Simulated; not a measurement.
Run report: Na3PS4, single-point calculation

System: Na3PS4 (P4/mmm, 8 atoms in the cell).
Method: DFT PBE, scalar-relativistic, plane waves, PAW, no spin polarisation.

The structure was made by swapping elements on the sites of another compound; it need not be a known phase. It belongs to a series of runs on one base structure; here: RbZn4As3 type (P4/mmm, No. 123). Figures and captions count atoms from 1; the log counts them from 0 in places.

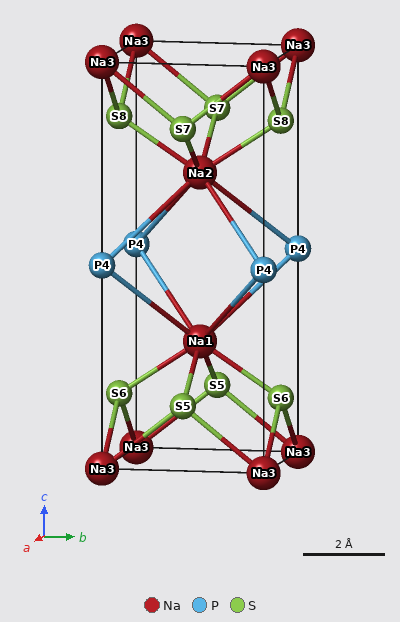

Fig. 1: The structure as given in the input (ball-and-stick view of the cell of the calculation, seen slightly off an axis; atoms are numbered from 1 in the order of the input). An atom can appear more than once, as a periodic image. Near neighbours in the periodic cell (some may lie outside the picture): Na has 4 P at 3.61 Å and 4 S at 2.47 Å; Na has 8 S at 2.63 Å; P has 8 Na at 3.61 Å; S has 4 Na at 2.47 to 2.63 Å.

Input file
```yaml
crystal:
  lattice:
    - [4.1221692635, 0.0, 0.0]
    - [0.0, 4.1221692635, 0.0]
    - [0.0, 0.0, 10.2327906034]
  atoms:
    - { symbol: Na, position: [0.5, 0.5, 0.29233] }
    - { symbol: Na, position: [0.5, 0.5, 0.70767] }
    - { symbol: Na, position: [0.0, 0.0, 0.0] }
    - { symbol: P, position: [0.0, 0.0, 0.5] }
    - { symbol: S, position: [0.0, 0.5, 0.15912] }
    - { symbol: S, position: [0.5, 0.0, 0.15912] }
    - { symbol: S, position: [0.0, 0.5, 0.84088] }
    - { symbol: S, position: [0.5, 0.0, 0.84088] }
basis:
  ecutwfc: 420
kpoints:
  mp_grid: { grid: [4, 4, 2] }
hamiltonian:
  xc: pbe
scf:
  occupations: { method: gaussian, width: 0.1 }
  lower_state_search: "off"
output:
  forces: true
  stress: true
  eigenvalues: true
```

Run on 1 thread of Intel Xeon (Granite Rapids), 16 GiB of memory available, shared host.

Command:
```bash
dft run input.yaml --threads 1 --pin off --max-ram 2560MiB --backend cpu --events-out ev --progress --plain --runs-dir out
```

The program's output
```
Engine: dft, x86_64-unknown-linux-gnu
Pseudopotentials: kind: paw
Pseudopotential: Na, paw, valence charge 9, recommended cutoff 420 eV (normal), Na.paw
Pseudopotential: P, paw, valence charge 5, recommended cutoff 420 eV (normal), P.paw
Pseudopotential: S, paw, valence charge 6, recommended cutoff 420 eV (normal), S.paw
Functional definition: PBE
  parameter kappa = 0.804
  parameter beta = 0.06672455060314922
  exchange = pbe_x(kappa = kappa, mu = beta*pi^2/3)
  correlation = pbe_c(beta = beta)
Crystal: 8 atoms, lattice volume = 173.878 Å³
Basis set: ecut = 420 eV, 3395 PW (Γ), exchange–correlation on 60×60×144 points (8 copies of the dense FFT grid, shifted against one another)
Bands: 36, of which v1, the nominal top of the filled ones, is band 28 counted from 1 (27 counted from 0)
Symmetry: 16 space group operations
Space group: P4/mmm (ITA 123), of the structure as read, at distance tolerance 5.6e-5 Å
k-points: 12 of 32
Non-local potential: Na, projectors of the file, l = 0: 3, l = 1: 2, l = 2: 1
Non-local potential: P, projectors of the file, l = 0: 2, l = 1: 2, l = 2: 2
Non-local potential: S, projectors of the file, l = 0: 2, l = 1: 2, l = 2: 2
PAW form: soft (Blöchl's): semilocal exchange-correlation on the pseudo side does not see the compensation charge
PAW one-centre angular grid: Na, 110 points (default); XC on 64 Gauss nodes
PAW one-centre angular grid: P, 110 points (default); XC on 64 Gauss nodes
PAW one-centre angular grid: S, 110 points (default); XC on 64 Gauss nodes
Initial density: superposition of atomic densities (neutral atoms: chi_scale 0, normalization atom), corrected by the library's trained network
Initial wavefunctions: pseudopotential atomic-orbital guess
Functional: x = pbe(κ = 0.804, μ = 0.2195149727645171), c = pbe(β = 0.06672455060314922)
SCF iter   1: F=—  HF=-8819.788973 eV  |F-HF|=—  |Δ(HF+E_count)|=         —  Δρ=6.14e-3  dr2=7.49e-2  ethr=1.77e-3  ⟨swp⟩=10.2  Hψ=2073  notcnv=0
preconditioner: auto → LDOS  [metal: Δε(μ)=0.082 eV  Ē_g=8.297 eV  σ=0.100 eV  W_gap=0.41  n_scr=38 (ndim 8)  ℏωp=15.9 eV  f_vac=0.017  D(μ)=11.44/eV (n_scr^D=118)  β→1.0]
SCF iter   2: F=—  HF=-8819.788567 eV  |F-HF|=—  |Δ(HF+E_count)|=   4.06e-4  Δρ=7.21e-3  dr2=5.70e-1  ethr=1.34e-4  ⟨swp⟩=2.0  Hψ=714  notcnv=0  defer=23
SCF iter   3: F=—  HF=-8819.771737 eV  |F-HF|=—  |Δ(HF+E_count)|=   1.68e-2  Δρ=2.32e-3  dr2=4.70e-2  ethr=1.34e-4  ⟨swp⟩=1.1  Hψ=404  notcnv=0  defer=23
SCF iter   4: F=—  HF=-8819.770544 eV  |F-HF|=—  |Δ(HF+E_count)|=   1.19e-3  Δρ=3.23e-4  dr2=6.33e-4  ethr=8.39e-5  ⟨swp⟩=1.0  Hψ=403  notcnv=0  defer=23
SCF iter   5: F=—  HF=-8819.770626 eV  |F-HF|=—  |Δ(HF+E_count)|=   8.17e-5  Δρ=1.15e-4  dr2=1.51e-5  ethr=1.13e-6  ⟨swp⟩=2.0  Hψ=543  notcnv=0  defer=23
SCF iter   6: F=—  HF=-8819.770679 eV  |F-HF|=—  |Δ(HF+E_count)|=   5.25e-5  Δρ=3.93e-5  dr2=2.35e-6  ethr=2.69e-8  ⟨swp⟩=2.0  Hψ=750  notcnv=0  defer=22
SCF iter   7: F=—  HF=-8819.770680 eV  |F-HF|=—  |Δ(HF+E_count)|=   1.02e-6  Δρ=8.14e-6  dr2=2.55e-7  ethr=4.20e-9  ⟨swp⟩=2.0  Hψ=751  notcnv=0  defer=22
SCF iter   8: F=-8819.770680 eV  HF=-8819.770680 eV  |F-HF|=1.11e-9  |Δ(HF+E_count)|=   2.30e-8  Δρ=2.38e-6  dr2=1.47e-8  ethr=1.79e-10  ⟨swp⟩=11.3  Hψ=1943  notcnv=0
SCF 1 converged in 8 iterations: F = -8819.770680 eV  dr2 = 1.47e-8
  greatest PAW one-centre occupation: 0.999 electrons in one spin orbital (limit 2), on the Na atom at site 1 (counted from 0), in its partial waves of l = 0
```

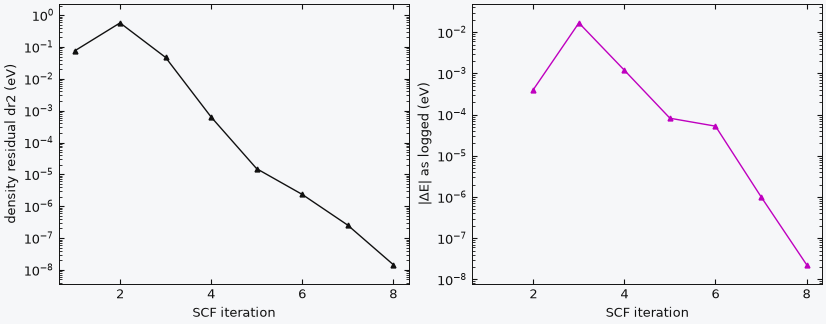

Fig. 2: Convergence of the self-consistent field: density residual dr2 and size of the energy change against the SCF iteration. The residual comes down, with one marked jump up, by a factor of about 8, at step 2.

```
SCF converged after 8 iterations
Free energy (F): -8819.770680 eV
Harris-Foulkes:  -8819.770680 eV  (|F-HF|=1.11e-9)
Internal energy: -8819.713182 eV  (E = F + TS)
E sigma→0 (E₀):  -8819.741931 eV
Entropy (-TS):   -0.057498 eV (-7.187 meV/atom)
Fermi energy:    3.773293 eV
--- Per-component energies (eV) ---
  E_band       = -655.275212
  E_kinetic    = 851.742665
  E_local      = -5369.233116  (includes V_loc(G=0)·N_el)
  E_nonlocal   = 497.563392
  E_hartree    = 2031.410985
  E_xc         = -561.237747
  E_vxc        = -553.265386  (∫ρ·V_xc dr)
  E_paw        = -3759.028350  (= ΣΔE_a)
  E_vpaw       = -144.902392  (= ΣTr[D̂ρ^β])
  E_aug_tail   = -0.000085  (compensation charges beyond the density's cutoff)
  E_ewald      = -2510.930926
  E_smearing   = -0.057498  (= −TS)
  E_closure    = 0.000000  (closes the sum)
  Σ components = -8819.770680   (vs F -8819.770680, Δ=0.00e0)
--- Forces (eV/Å), atoms counted from 1 ---
  atom   1  Na    -0.00000000     0.00000000     2.62311832
  atom   2  Na    -0.00000000     0.00000000    -2.62311832
  atom   3  Na    -0.00000000     0.00000000     0.00000000
  atom   4  P      0.00000000     0.00000000     0.00000000
  atom   5  S      0.00000000     0.00000000    -0.18045166
  atom   6  S      0.00000000     0.00000000    -0.18045166
  atom   7  S      0.00000000     0.00000000     0.18045166
  atom   8  S      0.00000000     0.00000000     0.18045166
  max |Σ_I F_I| component: 2.78e-17 eV/Å
--- Stress (GPa, compression-positive) ---
        1.911007       0.000000       0.000000
        0.000000       1.911007       0.000000
        0.000000       0.000000      10.526052
  P = ⅓ Tr σ = 4.7827 GPa (47.827 kbar)
--- Band table (eV; the first three rows and the last of 12) ---
  k-point 0: bands = ["-46.8969", "-46.8969", "-46.5231", "-18.8835", "-18.8819", "-18.8356", "-18.8356", "-18.8354", "-18.8354", "-18.5205", "-18.4652", "-18.4652", "-9.7543", "-9.3107", "-6.7644", "-6.4230", "-4.9892", "-0.1165", "0.1724", "0.1724", "0.4172", "0.4172", "1.2580", "2.4964", "3.8703", "4.0040", "4.3730", "4.3730", "4.7783", "4.7783", "4.9252", "4.9252", "7.6936", "8.5714", "9.3096", "10.5440"]
  k-point 1: bands = ["-46.8969", "-46.8969", "-46.5231", "-18.8842", "-18.8811", "-18.8356", "-18.8356", "-18.8354", "-18.8354", "-18.5205", "-18.4652", "-18.4652", "-9.7518", "-9.3144", "-6.7642", "-6.4231", "-4.9803", "-0.3074", "0.1742", "0.1742", "0.4148", "0.4148", "1.7492", "2.5033", "3.3917", "3.9891", "4.3793", "4.3793", "4.7676", "4.7676", "4.9330", "4.9330", "8.0272", "8.5673", "9.2400", "10.4406"]
  k-point 2: bands = ["-46.8968", "-46.8968", "-46.5230", "-18.8815", "-18.8794", "-18.8457", "-18.8455", "-18.8351", "-18.8349", "-18.5175", "-18.4758", "-18.4648", "-9.3946", "-8.9804", "-7.3092", "-6.9792", "-4.8532", "0.2137", "0.5834", "0.5932", "0.8391", "0.8943", "1.6107", "2.0322", "3.3361", "3.5361", "3.5913", "3.6383", "3.8041", "3.8083", "4.1338", "4.5077", "8.7777", "9.8781", "10.3883", "10.6797"]
  k-point 11: bands = ["-46.8964", "-46.8964", "-46.5226", "-18.8736", "-18.8715", "-18.8550", "-18.8550", "-18.8548", "-18.8548", "-18.5094", "-18.4848", "-18.4848", "-8.1509", "-8.1509", "-7.8586", "-7.8586", "-4.4650", "-1.2764", "-1.2187", "-0.8095", "-0.7512", "1.4121", "1.4121", "2.4417", "2.4417", "3.5418", "3.5418", "3.7718", "5.4814", "5.6055", "5.6334", "5.8424", "7.8495", "8.8755", "9.6709", "10.2616"]
```

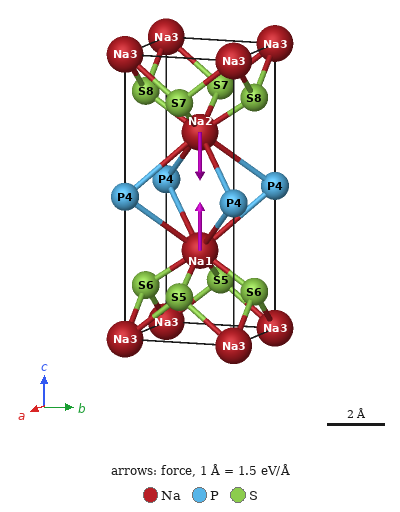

Fig. 3: Forces on the atoms as pink arrows (ball-and-stick view of the cell of the calculation, seen slightly off an axis; atoms are numbered from 1 in the order of the input); the smallest are left out. The largest act on Na1, Na2 (2.62 eV/Å). The geometry is not a stationary point of this energy.

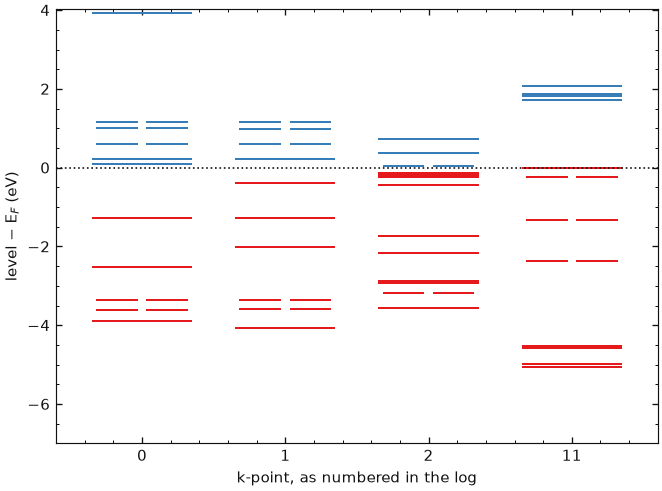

Fig. 4: Kohn–Sham levels near the Fermi level (dotted) at the few k-points that the log prints; levels within 0.02 eV of each other stand side by side. The system is metallic on the full mesh.

Summary

```tsv
quantity	value
outcome	converged
space group (tolerance 0.01 Å)	P4/mmm (123)
electrons treated	56
free energy	−8819.7707 eV
Fermi energy	3.773 eV
gap on the k-point mesh	none (metallic)
pressure	4.78 GPa
largest force (length of the vector)	2.623 eV/Å
wall time	3.9 s
peak memory	0.46 GiB
```
